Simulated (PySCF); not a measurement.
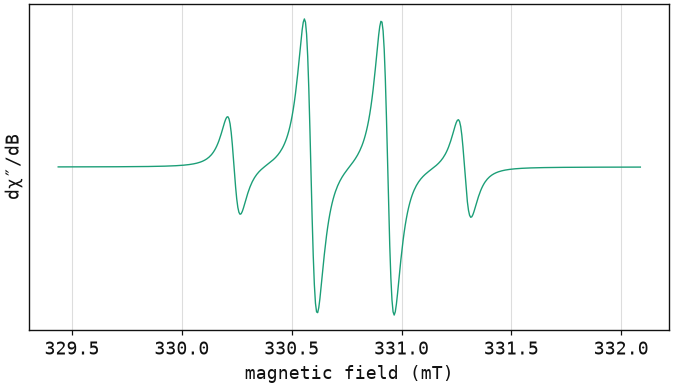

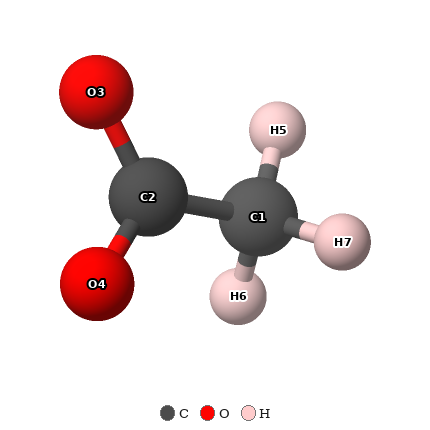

First-order isotropic EPR spectrum (fast tumbling, first derivative) of C₂H₃O₂ (acetyloxyl radical), SMILES CC([O])=O, doublet at 9.30 GHz, Lorentzian lines of 0.10 mT full width at half height, from computed g and hyperfine couplings (B3LYP/pcH-1 (IGLO-III on C and IGLO-III on O) with PySCF, at a PBE0-D3(BJ)/def2-SVP geometry (no frequency check), gas phase); values of one conformer, averaged over methyl-type rotors alone; no vibrational averaging; dilute isotopes left out. The SMILES is one Lewis form and needn't show where the spin sits.

### Which couplings does the calculation give? The spectrum shows the sizes of those above the line width, not their signs.

| nuclei | isotope | a (mT) | a (MHz) |
| --- | --- | --- | --- |
| H5, H6, H7 | ¹H | 0.34 | 9.7 |

### What is the g value, and how wide is the spectrum?

g_iso = 2.0089, which centres the spectrum at 330.8 mT; it spans 1.1 mT.

Timing: the PySCF run behind this (7 atoms in its input) took 14 s of wall time on one thread of Arm Neoverse V2, with a peak memory of 0.61 GiB. The host was shared, so the time is rough.
